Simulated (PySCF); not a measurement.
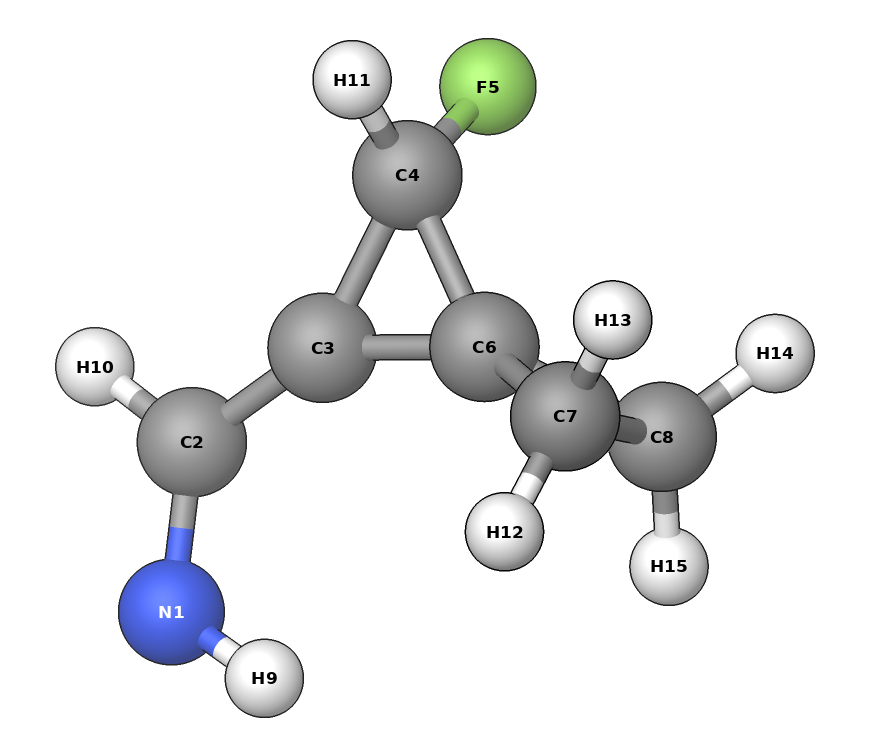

State: neutral, doublet. Computed geometry: GFN2-xTB optimisation. No frequency run is at hand to confirm it as a minimum. Level of theory: UKS B3LYP, pcH-1 on C F H N, non-relativistic (PySCF 2.14.0). Fermi-contact and spin-dipolar terms alone, no spin-orbit part.

### Which nucleus has the largest dipolar (anisotropic) hyperfine coupling?

13C at C3: principal values −55.6, −51.5, 107.0 MHz.

List the isotropic and dipolar parts for the nuclei with the largest dipolar parts, one of each equivalent set.

```tsv
atom	isotope	a_iso (MHz)	dipolar part (MHz)
C3	13C	65.2	−55.6, −51.5, 107.0
F5	19F	62.6	−39.6, −29.7, 69.3
N1	14N	15.7	−21.2, −20.9, 42.2
H9	1H	−30.0	−21.2, −6.2, 27.5
C2	13C	−40.8	−24.9, 8.8, 16.1
C7	13C	30.7	−8.0, −7.9, 15.9
C8	13C	28.1	−7.9, −7.7, 15.6
H10	1H	7.1	−5.3, −0.5, 5.8
```

The PySCF run behind this (15 atoms in its input) took 65 s on one thread of Arm Neoverse V1, with a peak memory of 0.98 GiB. The host was shared with other jobs, which can slow a run.
